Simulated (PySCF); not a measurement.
## C$_{5}$H$_{13}$NOSi: NMR shielding calculation

C$_{5}$H$_{13}$NOSi, computed with GIAO PBE0/pcSseg-1 NMR shielding, non-relativistic, gas phase (PySCF 2.14.0).

The geometry comes from this level: PBE0-D3(BJ)/def2-SVP. It belongs to a series of runs on one base structure; here: H on C replaced by CH2OCH3. Figures and captions count atoms from 1; the log counts them from 0 in places.

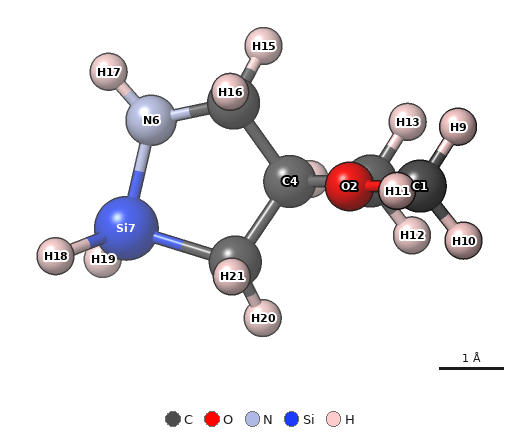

The structure as given in the input (ball-and-stick view, seen at a tilt; atoms are numbered from 1 in the order of the input).

Key numbers

- outcome: converged
- total energy: −617.273357 hartree
- HOMO: −6.36 eV
- LUMO: 0.95 eV
- dipole moment: 1.90 D
- isotropic shielding, C: 110.2 to 174.3 ppm
- isotropic shielding, O: 317.4 ppm
- isotropic shielding, N: 244.3 ppm
- isotropic shielding, Si: 371.0 ppm
- isotropic shielding, H: 26.4 to 31.6 ppm
- hardware: 1 CPU thread, shared host
- wall time: 2.1 min
- peak memory: 0.88 GiB

The input
```
{"job": {"kind": "nmr", "xc": "PBE0", "basis": "pcSseg-1"}, "charge": 0, "multiplicity": 1}
C      3.043097    -0.787853    -0.070682
O      1.669878    -0.625847     0.081184
C      1.194917     0.604401    -0.382039
C     -0.304928     0.686694    -0.167859
C     -0.687538     0.661669     1.318830
N     -2.118112     0.430202     1.383846
Si    -2.728387    -0.472615     0.030494
C     -1.080700    -0.430625    -0.887920
H      3.616839    -0.023742     0.491185
H      3.353762    -0.728273    -1.133278
H      3.313580    -1.780614     0.316228
H      1.426055     0.726813    -1.461279
H      1.700528     1.438813     0.150323
H     -0.636456     1.658236    -0.575417
H     -0.416283     1.625118     1.787687
H     -0.094301    -0.125035     1.825857
H     -2.540789     0.483272     2.300974
H     -3.194228    -1.865206     0.344656
H     -3.869823     0.201715    -0.670436
H     -1.148258    -0.254848    -1.972093
H     -0.559246    -1.390225    -0.736103
```

The first line tells a small driver script what to run in PySCF; the rest is the geometry in Å.

Launched with:
```bash
OMP_NUM_THREADS=1 python <driver script> task.json out
```

Log
```
coarse grid: 17264 points
cycle   1  E = -617.1284139147  dE =  8.751e-01  |g| = 6.494e-01  |ddm| = 3.980e+00
cycle   2  E = -617.0367344656  dE =  9.168e-02  |g| = 9.439e-01  |ddm| = 1.486e+00
cycle   3  E = -617.2157943288  dE = -1.791e-01  |g| = 6.898e-02  |ddm| = 9.722e-01
cycle   4  E = -617.2164585147  dE = -6.642e-04  |g| = 3.267e-02  |ddm| = 6.681e-02
cycle   5  E = -617.2166827310  dE = -2.242e-04  |g| = 8.281e-03  |ddm| = 3.185e-02
cycle   6  E = -617.2166969214  dE = -1.419e-05  |g| = 2.055e-03  |ddm| = 8.736e-03
cycle   7  E = -617.2166978185  dE = -8.971e-07  |g| = 4.529e-04  |ddm| = 2.192e-03
final grid: 160008 points
cycle   8  E = -617.2733301146  dE = -3.527e-05  |g| = 1.129e-02  |ddm| = 2.679e-02
cycle   9  E = -617.2733095686  dE =  2.055e-05  |g| = 1.530e-02  |ddm| = 1.973e-02
cycle  10  E = -617.2733569319  dE = -4.736e-05  |g| = 1.214e-03  |ddm| = 1.171e-02
cycle  11  E = -617.2733572438  dE = -3.119e-07  |g| = 2.019e-04  |ddm| = 1.301e-03
cycle  12  E = -617.2733572515  dE = -7.745e-09  |g| = 7.361e-05  |ddm| = 2.743e-04
cycle  13  E = -617.2733572527  dE = -1.140e-09  |g| = 2.349e-05  |ddm| = 8.254e-05
cycle  14  E = -617.2733572528  dE = -1.260e-10  |g| = 2.243e-06  |ddm| = 2.056e-05
```

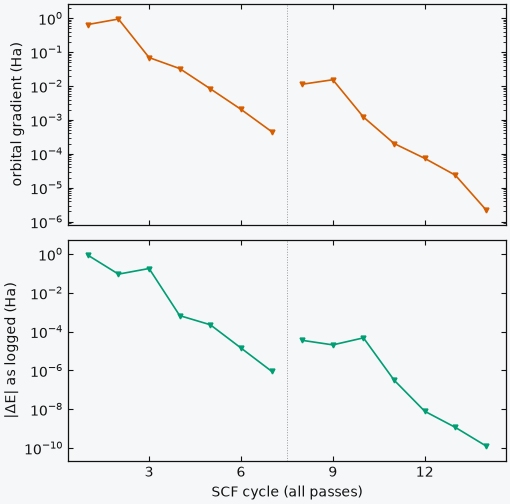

Convergence of the self-consistent field: orbital gradient and size of the energy change against the SCF cycle. The dotted line marks the change from a coarse to the final integration grid. The first 7 cycles use a coarse grid, the final grid takes over at cycle 8, and the field converges after 14 cycles in all.

```
converged SCF energy = -617.2733572528

GIAO shielding tensors (ppm)
atom      isotropic    diamagn.    paramagn.     s11        s22        s33       span
  0 C      125.225     240.508    -115.284     94.145     98.156    183.373     89.228
  1 O      317.388     400.823     -83.435    300.271    302.744    349.149     48.878
  2 C      110.192     246.036    -135.845     83.100     96.499    150.977     67.877
  3 C      142.575     249.603    -107.029    130.106    141.148    156.470     26.364
  4 C      134.387     247.521    -113.134    108.240    131.646    163.276     55.036
  5 N      244.270     322.286     -78.016    189.661    232.199    310.951    121.289
  6 Si     371.011     878.832    -507.821    324.568    355.406    433.058    108.490
  7 C      174.342     251.865     -77.524    153.374    171.439    198.212     44.838
  8 H       28.186      27.435       0.751     24.085     25.707     34.767     10.683
  9 H       28.180      27.510       0.670     24.137     25.711     34.691     10.555
 10 H       27.536      27.642      -0.106     23.358     24.918     34.332     10.973
 11 H       28.055      31.846      -3.791     24.188     27.599     32.378      8.190
 12 H       28.092      31.791      -3.699     24.235     27.898     32.144      7.909
 13 H       29.432      32.849      -3.417     26.154     26.564     35.579      9.425
 14 H       28.407      31.098      -2.692     22.979     28.004     34.237     11.257
 15 H       28.231      32.215      -3.983     22.414     28.367     33.913     11.499
 16 H       31.584      30.065       1.519     21.689     28.536     44.525     22.836
 17 H       26.380      27.827      -1.447     23.211     23.706     32.221      9.010
 18 H       26.374      27.684      -1.310     22.841     23.669     32.610      9.769
 19 H       30.696      30.997      -0.301     26.333     27.328     38.428     12.095
 20 H       29.832      31.951      -2.119     24.270     29.701     35.525     11.255
```

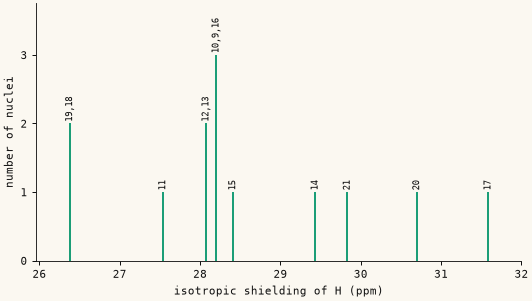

Isotropic shieldings of the hydrogen nuclei in this fixed geometry, labelled by atom number; shielding grows to the right, so chemical shift grows to the left. The least shielded is H19 (26.4 ppm), the most shielded H17 (31.6 ppm).

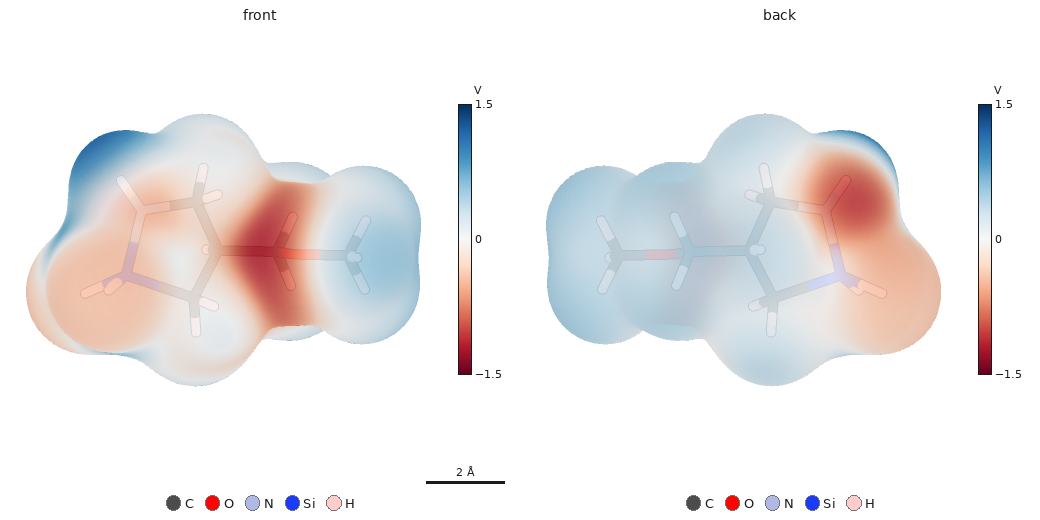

The electrostatic potential painted on the density surface at 0.001 e/bohr³, seen at a tilt and from behind; the colour scale runs from red (negative) to blue (positive). Its dipole moment is 1.90 D.

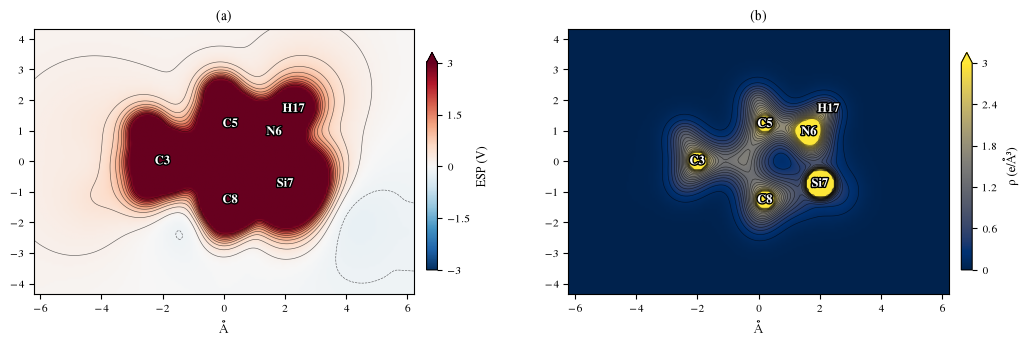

(a) molecular electrostatic potential; (b) electron density on the plane of atoms N6, Si7 and C8. C–N (1.45 Å): ρ is about 1.9 e/Å³ halfway. Si–N (1.74 Å): ρ at the midpoint is about 1.1 e/Å³. C–Si (1.89 Å): ρ is about 0.94 e/Å³ halfway. The potential has no marked negative region in this plane.

Hardware: one thread of AMD EPYC. The machine was shared with other jobs.
